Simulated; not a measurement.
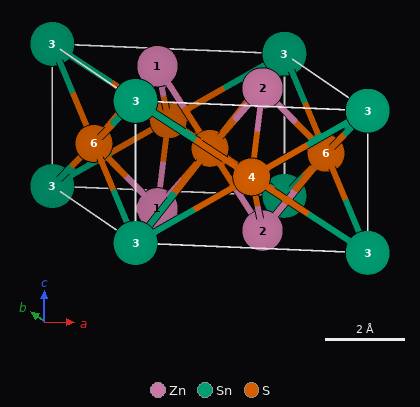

Fig. 1: The input geometry (ball-and-stick view of the cell of the calculation, seen slightly off an axis; atoms are numbered from 1 in the order of the input). An atom can appear more than once, as a periodic image.

**Geometry relaxation of Zn₂SnS₃ (part 1 of 2)**

The run: geometry relaxation of Zn₂SnS₃ (6 atoms in the cell). Method and program: DFT, PBE, plane waves, PAW, no spin polarisation.

The structure was made by swapping elements on the sites of another compound; it need not be a known phase. Figures and captions count atoms from 1; the log counts them from 0 in places.

### What the program printed
```
Engine: dft, aarch64-unknown-linux-gnu
Pseudopotentials: kind: paw
Pseudopotential: Zn, paw, valence charge 12, recommended cutoff 420 eV (normal), Zn.paw
Pseudopotential: Sn, paw, valence charge 14, recommended cutoff 420 eV (normal), Sn.paw
Pseudopotential: S, paw, valence charge 6, recommended cutoff 420 eV (normal), S.paw
Functional definition: PBE
  parameter kappa = 0.804
  parameter beta = 0.06672455060314922
  exchange = pbe_x(kappa = kappa, mu = beta*pi^2/3)
  correlation = pbe_c(beta = beta)
Crystal: 6 atoms, lattice volume = 115.107 Å³
Basis set: ecut = 420 eV, 2221 PW (Γ), exchange–correlation on 80×80×50 points (8 copies of the dense FFT grid, shifted against one another)
Bands: 34, of which v1, the nominal top of the filled ones, is band 28 counted from 1 (27 counted from 0)
Symmetry: 24 space group operations
Space group: P6/mmm (ITA 191), of the structure as read, at distance tolerance 4.9e-5 Å
k-points: 42 of 360
Non-local potential: Zn, projectors of the file, l = 0: 2, l = 1: 2, l = 2: 3, l = 3: 1
Non-local potential: Sn, projectors of the file, l = 0: 2, l = 1: 2, l = 2: 2, l = 3: 2
Non-local potential: S, projectors of the file, l = 0: 2, l = 1: 2, l = 2: 2
PAW form: soft (Blöchl's): semilocal exchange-correlation on the pseudo side does not see the compensation charge
PAW one-centre angular grid: Zn, 590 points (default); XC on 64 Gauss nodes
PAW one-centre angular grid: Sn, 590 points (default); XC on 64 Gauss nodes
PAW one-centre angular grid: S, 110 points (default); XC on 64 Gauss nodes
Initial density: superposition of atomic densities (neutral atoms: chi_scale 0, normalization atom), corrected by the library's trained network
Initial wavefunctions: pseudopotential atomic-orbital guess
Functional: x = pbe(κ = 0.804, μ = 0.2195149727645171), c = pbe(β = 0.06672455060314922)
SCF iter   1: F=—  HF=-15367.121597 eV  |F-HF|=—  |Δ(HF+E_count)|=         —  Δρ=1.85e-3  dr2=5.73e-3  ethr=1.77e-3  ⟨swp⟩=7.5  Hψ=6805  notcnv=0
preconditioner: auto → Kerker (q_TF=auto, 2.420 Å⁻¹)  [metal: Δε(μ)=0.008 eV  Ē_g=11.430 eV  σ=0.100 eV  W_gap=0.05  n_scr=26 (ndim 8)  ℏωp=25.9 eV  f_vac=0.000  D(μ)=4.42/eV (n_scr^D=32)]
SCF iter   2: F=—  HF=-15367.120988 eV  |F-HF|=—  |Δ(HF+E_count)|=   6.09e-4  Δρ=1.06e-3  dr2=2.14e-3  ethr=1.02e-5  ⟨swp⟩=2.1  Hψ=2888  notcnv=0
SCF iter   3: F=—  HF=-15367.121062 eV  |F-HF|=—  |Δ(HF+E_count)|=   7.35e-5  Δρ=8.48e-4  dr2=8.05e-4  ethr=3.83e-6  ⟨swp⟩=2.1  Hψ=2382  notcnv=0
SCF iter   4: F=—  HF=-15367.120756 eV  |F-HF|=—  |Δ(HF+E_count)|=   3.06e-4  Δρ=2.90e-4  dr2=7.84e-5  ethr=1.44e-6  ⟨swp⟩=2.0  Hψ=2191  notcnv=0
SCF iter   5: F=—  HF=-15367.120699 eV  |F-HF|=—  |Δ(HF+E_count)|=   5.75e-5  Δρ=1.30e-4  dr2=2.50e-5  ethr=1.40e-7  ⟨swp⟩=2.0  Hψ=2246  notcnv=0
SCF iter   6: F=—  HF=-15367.120700 eV  |F-HF|=—  |Δ(HF+E_count)|=   1.30e-6  Δρ=3.43e-5  dr2=1.38e-6  ethr=4.46e-8  ⟨swp⟩=2.0  Hψ=2496  notcnv=0
SCF iter   7: F=—  HF=-15367.120700 eV  |F-HF|=—  |Δ(HF+E_count)|=   2.50e-7  Δρ=1.17e-5  dr2=1.42e-7  ethr=2.46e-9  ⟨swp⟩=2.0  Hψ=2440  notcnv=0
SCF iter   8: F=-15367.120700 eV  HF=-15367.120700 eV  |F-HF|=8.99e-10  |Δ(HF+E_count)|=   2.83e-8  Δρ=2.71e-6  dr2=6.79e-9  ethr=1.79e-10  ⟨swp⟩=6.9  Hψ=5488  notcnv=0
SCF 1 converged in 8 iterations: F = -15367.120700 eV  dr2 = 6.79e-9
  greatest PAW one-centre occupation: 0.992 electrons in one spin orbital (limit 2), on the Sn atom at site 2 (counted from 0), in its partial waves of l = 2
relax step   1: F+E_penalty+E_count = -15367.12070009 eV  Δ(F+E_penalty+E_count) = +0.000e0 eV  max|allowed force component| = 2.120e-18 eV/Å  Δτ_max = 0.0000 Å  P = +2.528 GPa  Ω = 115.107 Å³  (8 SCF iters, dr2 threshold 1.00e-7 eV, accepted)
Crystal: 6 atoms, lattice volume = 119.753 Å³
Basis set: ecut = 420 eV, 2315 PW (Γ), exchange–correlation on 80×80×50 points (8 copies of the dense FFT grid, shifted against one another)
Initial density: handed on by an earlier stage of this run
Initial wavefunctions: those handed on with the density
iter 1 solved again at ethr=7.09e-4 eV; its pass at ethr=3.10e-3 eV (dr2=3.97e-1 eV) is discarded
SCF iter   1: F=—  HF=-15367.975590 eV  |F-HF|=—  |Δ(HF+E_count)|=         —  Δρ=1.04e-2  dr2=3.98e-1  ethr=7.09e-4  ⟨swp⟩=1.1  Hψ=9206  notcnv=0
preconditioner: auto → Kerker (q_TF=auto, 2.404 Å⁻¹)  [metal: Δε(μ)=0.028 eV  Ē_g=11.455 eV  σ=0.100 eV  W_gap=0.16  n_scr=32 (ndim 8)  ℏωp=25.4 eV  f_vac=0.000  D(μ)=2.49/eV (n_scr^D=8)]
SCF iter   2: F=—  HF=-15367.910890 eV  |F-HF|=—  |Δ(HF+E_count)|=   6.47e-2  Δρ=4.30e-3  dr2=6.36e-2  ethr=7.09e-4  ⟨swp⟩=1.9  Hψ=1527  notcnv=0
SCF iter   3: F=—  HF=-15367.901672 eV  |F-HF|=—  |Δ(HF+E_count)|=   9.22e-3  Δρ=1.92e-3  dr2=4.89e-3  ethr=1.14e-4  ⟨swp⟩=2.5  Hψ=2447  notcnv=0
SCF iter   4: F=—  HF=-15367.900759 eV  |F-HF|=—  |Δ(HF+E_count)|=   9.13e-4  Δρ=1.48e-3  dr2=2.73e-3  ethr=8.73e-6  ⟨swp⟩=3.0  Hψ=3304  notcnv=0
SCF iter   5: F=—  HF=-15367.899887 eV  |F-HF|=—  |Δ(HF+E_count)|=   8.72e-4  Δρ=3.83e-4  dr2=3.75e-4  ethr=4.88e-6  ⟨swp⟩=2.0  Hψ=2212  notcnv=0
SCF iter   6: F=—  HF=-15367.899971 eV  |F-HF|=—  |Δ(HF+E_count)|=   8.40e-5  Δρ=2.04e-4  dr2=1.05e-4  ethr=6.70e-7  ⟨swp⟩=2.0  Hψ=2444  notcnv=0
SCF iter   7: F=—  HF=-15367.899963 eV  |F-HF|=—  |Δ(HF+E_count)|=   8.32e-6  Δρ=3.91e-5  dr2=2.13e-6  ethr=1.88e-7  ⟨swp⟩=2.4  Hψ=2312  notcnv=0
SCF iter   8: F=-15367.899963 eV  HF=-15367.899963 eV  |F-HF|=2.82e-7  |Δ(HF+E_count)|=   4.54e-7  Δρ=1.44e-5  dr2=5.49e-7  ethr=1.07e-9  ⟨swp⟩=9.6  Hψ=7964  notcnv=0
SCF 2 converged in 8 iterations: F = -15367.899963 eV  dr2 = 5.49e-7
relax step   2: F+E_penalty+E_count = -15367.89996270 eV  Δ(F+E_penalty+E_count) = -7.793e-1 eV  max|allowed force component| = 3.084e-18 eV/Å  Δτ_max = 0.0000 Å  P = +0.459 GPa  Ω = 119.753 Å³  energy of the carried Pulay correction = -1.208e-3 eV  (8 SCF iters, dr2 threshold 6.00e-7 eV, accepted)
Crystal: 6 atoms, lattice volume = 119.898 Å³
Basis set: ecut = 420 eV, 2327 PW (Γ), exchange–correlation on 80×80×50 points (8 copies of the dense FFT grid, shifted against one another)
iter 1 solved again at ethr=7.98e-5 eV; its pass at ethr=3.10e-3 eV (dr2=4.47e-2 eV) is discarded
SCF iter   1: F=—  HF=-15368.227554 eV  |F-HF|=—  |Δ(HF+E_count)|=         —  Δρ=4.75e-3  dr2=4.52e-2  ethr=7.98e-5  ⟨swp⟩=2.0  Hψ=9792  notcnv=0
preconditioner: auto → Kerker (q_TF=auto, 2.403 Å⁻¹)  [metal: Δε(μ)=0.002 eV  Ē_g=11.573 eV  σ=0.100 eV  W_gap=0.01  n_scr=32 (ndim 8)  ℏωp=25.4 eV  f_vac=0.000  D(μ)=4.90/eV (n_scr^D=44)]
SCF iter   2: F=—  HF=-15368.221710 eV  |F-HF|=—  |Δ(HF+E_count)|=   5.84e-3  Δρ=3.03e-3  dr2=2.05e-2  ethr=7.98e-5  ⟨swp⟩=1.0  Hψ=1453  notcnv=0
SCF iter   3: F=—  HF=-15368.218612 eV  |F-HF|=—  |Δ(HF+E_count)|=   3.10e-3  Δρ=1.07e-3  dr2=1.01e-3  ethr=3.67e-5  ⟨swp⟩=2.0  Hψ=2276  notcnv=0
SCF iter   4: F=—  HF=-15368.218012 eV  |F-HF|=—  |Δ(HF+E_count)|=   6.00e-4  Δρ=6.01e-4  dr2=5.36e-4  ethr=1.80e-6  ⟨swp⟩=3.0  Hψ=3035  notcnv=0
SCF iter   5: F=—  HF=-15368.218209 eV  |F-HF|=—  |Δ(HF+E_count)|=   1.96e-4  Δρ=2.73e-4  dr2=1.56e-4  ethr=9.57e-7  ⟨swp⟩=2.1  Hψ=2462  notcnv=0
SCF iter   6: F=—  HF=-15368.218186 eV  |F-HF|=—  |Δ(HF+E_count)|=   2.30e-5  Δρ=1.19e-4  dr2=1.90e-5  ethr=2.79e-7  ⟨swp⟩=2.3  Hψ=2508  notcnv=0
SCF iter   7: F=—  HF=-15368.218186 eV  |F-HF|=—  |Δ(HF+E_count)|=   5.64e-8  Δρ=3.61e-5  dr2=1.72e-6  ethr=3.40e-8  ⟨swp⟩=2.8  Hψ=2617  notcnv=0
SCF iter   8: F=-15368.218186 eV  HF=-15368.218186 eV  |F-HF|=3.91e-8  |Δ(HF+E_count)|=   1.52e-7  Δρ=7.45e-6  dr2=8.93e-8  ethr=1.07e-9  ⟨swp⟩=8.6  Hψ=7922  notcnv=0
SCF 3 converged in 8 iterations: F = -15368.218186 eV  dr2 = 8.93e-8
relax step   3: F+E_penalty+E_count = -15368.21818574 eV  Δ(F+E_penalty+E_count) = -3.182e-1 eV  max|allowed force component| = 3.547e-17 eV/Å  Δτ_max = 0.0000 Å  P = +1.151 GPa  Ω = 119.898 Å³  energy of the carried Pulay correction = -1.017e-3 eV  (8 SCF iters, dr2 threshold 6.00e-7 eV, accepted)
Crystal: 6 atoms, lattice volume = 121.760 Å³
Basis set: ecut = 420 eV, 2363 PW (Γ), exchange–correlation on 80×80×50 points (8 copies of the dense FFT grid, shifted against one another)
iter 1 solved again at ethr=2.22e-5 eV; its pass at ethr=3.10e-3 eV (dr2=1.24e-2 eV) is discarded
SCF iter   1: F=—  HF=-15368.322581 eV  |F-HF|=—  |Δ(HF+E_count)|=         —  Δρ=3.45e-3  dr2=1.25e-2  ethr=2.22e-5  ⟨swp⟩=2.5  Hψ=10134  notcnv=0
preconditioner: auto → Kerker (q_TF=auto, 2.397 Å⁻¹)  [metal: Δε(μ)=0.019 eV  Ē_g=11.635 eV  σ=0.100 eV  W_gap=0.11  n_scr=32 (ndim 8)  ℏωp=25.2 eV  f_vac=0.000  D(μ)=2.80/eV (n_scr^D=14)]
SCF iter   2: F=—  HF=-15368.321365 eV  |F-HF|=—  |Δ(HF+E_count)|=   1.22e-3  Δρ=2.01e-3  dr2=4.87e-3  ethr=2.22e-5  ⟨swp⟩=1.7  Hψ=1982  notcnv=0
SCF iter   3: F=—  HF=-15368.321005 eV  |F-HF|=—  |Δ(HF+E_count)|=   3.59e-4  Δρ=6.88e-4  dr2=6.64e-4  ethr=8.69e-6  ⟨swp⟩=2.4  Hψ=2640  notcnv=0
SCF iter   4: F=—  HF=-15368.320748 eV  |F-HF|=—  |Δ(HF+E_count)|=   2.58e-4  Δρ=2.61e-4  dr2=1.42e-4  ethr=1.19e-6  ⟨swp⟩=3.2  Hψ=2940  notcnv=0
SCF iter   5: F=—  HF=-15368.321109 eV  |F-HF|=—  |Δ(HF+E_count)|=   3.62e-4  Δρ=4.80e-5  dr2=9.66e-6  ethr=2.53e-7  ⟨swp⟩=2.0  Hψ=2299  notcnv=0
SCF iter   6: F=—  HF=-15368.321109 eV  |F-HF|=—  |Δ(HF+E_count)|=   7.40e-7  Δρ=2.76e-5  dr2=1.00e-6  ethr=1.73e-8  ⟨swp⟩=2.1  Hψ=2539  notcnv=0
SCF iter   7: F=-15368.321109 eV  HF=-15368.321109 eV  |F-HF|=6.89e-8  |Δ(HF+E_count)|=   6.93e-8  Δρ=6.36e-6  dr2=1.39e-7  ethr=1.07e-9  ⟨swp⟩=8.2  Hψ=8074  notcnv=0
SCF 4 converged in 7 iterations: F = -15368.321109 eV  dr2 = 1.39e-7
relax step   4: F+E_penalty+E_count = -15368.32110857 eV  Δ(F+E_penalty+E_count) = -1.029e-1 eV  max|allowed force component| = 4.626e-17 eV/Å  Δτ_max = 0.0000 Å  P = +0.789 GPa  Ω = 121.760 Å³  energy of the carried Pulay correction = -1.408e-3 eV  (7 SCF iters, dr2 threshold 6.00e-7 eV, accepted)
Crystal: 6 atoms, lattice volume = 122.861 Å³
Basis set: ecut = 420 eV, 2411 PW (Γ), exchange–correlation on 80×80×50 points (8 copies of the dense FFT grid, shifted against one another)
iter 1 solved again at ethr=7.22e-7 eV; its pass at ethr=3.10e-3 eV (dr2=4.04e-4 eV) is discarded
SCF iter   1: F=—  HF=-15368.323933 eV  |F-HF|=—  |Δ(HF+E_count)|=         —  Δρ=3.17e-4  dr2=1.10e-4  ethr=7.22e-7  ⟨swp⟩=3.5  Hψ=9029  notcnv=0
preconditioner: auto → Kerker (q_TF=auto, 2.393 Å⁻¹)  [metal: Δε(μ)=0.027 eV  Ē_g=11.613 eV  σ=0.100 eV  W_gap=0.15  n_scr=32 (ndim 8)  ℏωp=25.1 eV  f_vac=0.000  D(μ)=2.76/eV (n_scr^D=14)]
SCF iter   2: F=—  HF=-15368.324301 eV  |F-HF|=—  |Δ(HF+E_count)|=   3.69e-4  Δρ=1.79e-4  dr2=4.59e-5  ethr=1.97e-7  ⟨swp⟩=2.1  Hψ=2346  notcnv=0
SCF iter   3: F=—  HF=-15368.324296 eV  |F-HF|=—  |Δ(HF+E_count)|=   5.89e-6  Δρ=8.30e-5  dr2=6.97e-6  ethr=8.20e-8  ⟨swp⟩=2.1  Hψ=2375  notcnv=0
SCF iter   4: F=—  HF=-15368.324292 eV  |F-HF|=—  |Δ(HF+E_count)|=   3.28e-6  Δρ=2.90e-5  dr2=1.40e-6  ethr=1.25e-8  ⟨swp⟩=3.5  Hψ=3125  notcnv=0
iter 5 did not close the SCF: its close was put off for the readings that it lacked (scf_convergence_deferred on its scf_iter line)
SCF iter   5: F=-15368.324292 eV  HF=-15368.324292 eV  |F-HF|=6.20e-8  |Δ(HF+E_count)|=   1.44e-7  Δρ=8.54e-6  dr2=1.44e-7  ethr=2.50e-9  ⟨swp⟩=2.3  Hψ=2430  notcnv=0
SCF iter   6: F=-15368.324292 eV  HF=-15368.324292 eV  |F-HF|=3.74e-9  |Δ(HF+E_count)|=   1.05e-8  Δρ=2.24e-6  dr2=5.86e-9  ethr=2.57e-10  ⟨swp⟩=5.0  Hψ=7568  notcnv=0
SCF 5 converged in 6 iterations: F = -15368.324292 eV  dr2 = 5.86e-9
relax step   5: F+E_penalty+E_count = -15368.32429245 eV  Δ(F+E_penalty+E_count) = -3.184e-3 eV  max|allowed force component| = 6.322e-17 eV/Å  Δτ_max = 0.0000 Å  P = +0.159 GPa  Ω = 122.861 Å³  energy of the carried Pulay correction = -1.754e-3 eV  (6 SCF iters, dr2 threshold 6.00e-7 eV, accepted)
Crystal: 6 atoms, lattice volume = 123.187 Å³
Basis set: ecut = 420 eV, 2435 PW (Γ), exchange–correlation on 80×80×50 points (8 copies of the dense FFT grid, shifted against one another)
iter 1 solved again at ethr=5.17e-8 eV; its pass at ethr=3.10e-3 eV (dr2=2.90e-5 eV) is discarded
SCF iter   1: F=—  HF=-15368.323977 eV  |F-HF|=—  |Δ(HF+E_count)|=         —  Δρ=8.22e-5  dr2=6.29e-6  ethr=5.17e-8  ⟨swp⟩=3.9  Hψ=9141  notcnv=0
preconditioner: auto → Kerker (q_TF=auto, 2.392 Å⁻¹)  [metal: Δε(μ)=0.038 eV  Ē_g=11.603 eV  σ=0.100 eV  W_gap=0.21  n_scr=32 (ndim 8)  ℏωp=25.0 eV  f_vac=0.000  D(μ)=2.76/eV (n_scr^D=14)]
SCF iter   2: F=—  HF=-15368.324357 eV  |F-HF|=—  |Δ(HF+E_count)|=   3.80e-4  Δρ=5.03e-5  dr2=2.78e-6  ethr=1.12e-8  ⟨swp⟩=1.2  Hψ=1547  notcnv=0
SCF iter   3: F=—  HF=-15368.324357 eV  |F-HF|=—  |Δ(HF+E_count)|=   1.64e-9  Δρ=9.50e-6  dr2=1.06e-7  ethr=4.97e-9  ⟨swp⟩=2.0  Hψ=2403  notcnv=0
SCF iter   4: F=—  HF=-15368.324357 eV  |F-HF|=—  |Δ(HF+E_count)|=   6.63e-8  Δρ=1.00e-5  dr2=9.75e-8  ethr=1.89e-10  ⟨swp⟩=3.0  Hψ=3098  notcnv=0
iter 5 did not close the SCF: its close was put off for the readings that it lacked (scf_convergence_deferred on its scf_iter line)
SCF iter   5: F=-15368.324357 eV  HF=-15368.324357 eV  |F-HF|=7.24e-9  |Δ(HF+E_count)|=   3.96e-8  Δρ=2.42e-6  dr2=1.52e-8  ethr=1.74e-10  ⟨swp⟩=3.1  Hψ=2587  notcnv=0
SCF iter   6: F=-15368.324357 eV  HF=-15368.324357 eV  |F-HF|=1.67e-9  |Δ(HF+E_count)|=  6.02e-10  Δρ=9.62e-7  dr2=1.39e-9  ethr=2.72e-11  ⟨swp⟩=4.2  Hψ=7455  notcnv=0
SCF 6 converged in 6 iterations: F = -15368.324357 eV  dr2 = 1.39e-9
relax step   6: F+E_penalty+E_count = -15368.32435728 eV  Δ(F+E_penalty+E_count) = -6.483e-5 eV  max|allowed force component| = 4.472e-17 eV/Å  Δτ_max = 0.0000 Å  P = -0.002 GPa  Ω = 123.187 Å³  energy of the carried Pulay correction = -1.851e-3 eV  (6 SCF iters, dr2 threshold 6.97e-8 eV, accepted)
Basis set: ecut = 420 eV, 2435 PW (Γ), exchange–correlation on 90×90×48 points (8 copies of the dense FFT grid, shifted against one another)
Initial wavefunctions: pseudopotential atomic-orbital guess (no wavefunctions were taken with the density)
iter 1 solved again at ethr=2.43e-7 eV; its pass at ethr=3.10e-3 eV (dr2=1.36e-4 eV) is discarded
SCF iter   1: F=—  HF=-15368.320356 eV  |F-HF|=—  |Δ(HF+E_count)|=         —  Δρ=1.20e-3  dr2=4.99e-5  ethr=2.43e-7  ⟨swp⟩=3.0  Hψ=10179  notcnv=0
preconditioner: auto → Kerker (q_TF=auto, 2.392 Å⁻¹)  [metal: Δε(μ)=0.037 eV  Ē_g=11.604 eV  σ=0.100 eV  W_gap=0.21  n_scr=32 (ndim 8)  ℏωp=25.0 eV  f_vac=0.000  D(μ)=2.76/eV (n_scr^D=14)]
SCF iter   2: F=—  HF=-15368.329758 eV  |F-HF|=—  |Δ(HF+E_count)|=   9.40e-3  Δρ=6.18e-4  dr2=1.77e-5  ethr=8.92e-8  ⟨swp⟩=2.0  Hψ=2294  notcnv=0
SCF iter   3: F=—  HF=-15368.332430 eV  |F-HF|=—  |Δ(HF+E_count)|=   2.67e-3  Δρ=2.40e-4  dr2=2.62e-6  ethr=3.16e-8  ⟨swp⟩=2.0  Hψ=2156  notcnv=0
SCF iter   4: F=—  HF=-15368.332905 eV  |F-HF|=—  |Δ(HF+E_count)|=   4.75e-4  Δρ=1.26e-5  dr2=1.96e-7  ethr=4.68e-9  ⟨swp⟩=2.0  Hψ=2295  notcnv=0
SCF iter   5: F=—  HF=-15368.332905 eV  |F-HF|=—  |Δ(HF+E_count)|=   1.79e-8  Δρ=3.41e-6  dr2=3.09e-8  ethr=3.51e-10  ⟨swp⟩=2.0  Hψ=1878  notcnv=0
SCF iter   6: F=—  HF=-15368.332905 eV  |F-HF|=—  |Δ(HF+E_count)|=   4.06e-9  Δρ=1.56e-6  dr2=4.80e-9  ethr=5.51e-11  ⟨swp⟩=2.2  Hψ=1944  notcnv=0
SCF iter   7: F=—  HF=-15368.332905 eV  |F-HF|=—  |Δ(HF+E_count)|=   7.35e-9  Δρ=4.48e-7  dr2=4.91e-10  ethr=8.57e-12  ⟨swp⟩=2.1  Hψ=2058  notcnv=0
SCF iter   8: F=-15368.332905 eV  HF=-15368.332905 eV  |F-HF|=9.09e-12  |Δ(HF+E_count)|=  3.27e-11  Δρ=8.74e-8  dr2=1.84e-11  ethr=1.00e-12  ⟨swp⟩=3.2  Hψ=5938  notcnv=0
SCF 7 converged in 8 iterations: F = -15368.332905 eV  dr2 = 1.84e-11
relax step   7: F+E_penalty+E_count = -15368.33290538 eV  Δ(F+E_penalty+E_count) = -8.548e-3 eV  max|allowed force component| = 3.701e-17 eV/Å  Δτ_max = 0.0000 Å  P = +0.090 GPa  Ω = 123.187 Å³  stress off target by 1.46e-1 GPa  SCF on the basis re-selected at this cell (its energy is not comparable with the rows above)  (8 SCF iters)
basis re-selected at this cell: Δ(F+E_penalty+E_count) = -8.548e-3 eV, ΔP = +0.091 GPa vs the last step (what re-selecting the basis moved, of the pressure what is left beyond the Pulay correction that the steps carried, after the strain that the cell walked since its last selection, with what the two solves' SCF thresholds leave and, on support functions, any second-order correction that the steps lacked; it is no measure of the basis error at this ecutwfc). The dense FFT grid was sized anew with the basis: this SCF ran on 45×45×24 points, the steps before it on 40×40×25, so part of this shift can come from that change (see relax.cell in the input reference). This SCF's stress stands 1.46e-1 GPa from its target on what of the cell is left free (relax.cell.stress_tol is 5.00e-2 GPa) and its largest allowed force component is 3.70e-17 eV/Å (relax.f_tol is 1.00e-2 eV/Å): not within both, so this SCF does not close the relaxation
Crystal: 6 atoms, lattice volume = 123.404 Å³
iter 1 solved again at ethr=3.89e-8 eV; its pass at ethr=3.10e-3 eV (dr2=2.18e-5 eV) is discarded
```

The run behind this (6 atoms in its input) needed 1.9 min on one thread of Arm Neoverse V1, with a peak memory of 0.47 GiB. Launch command: `dft run input.yaml --threads 1 --pin off --max-ram 2560MiB --backend cpu --events-out ev --progress --plain --runs-dir out`. The host was shared, so the time is rough. The program was a development build.
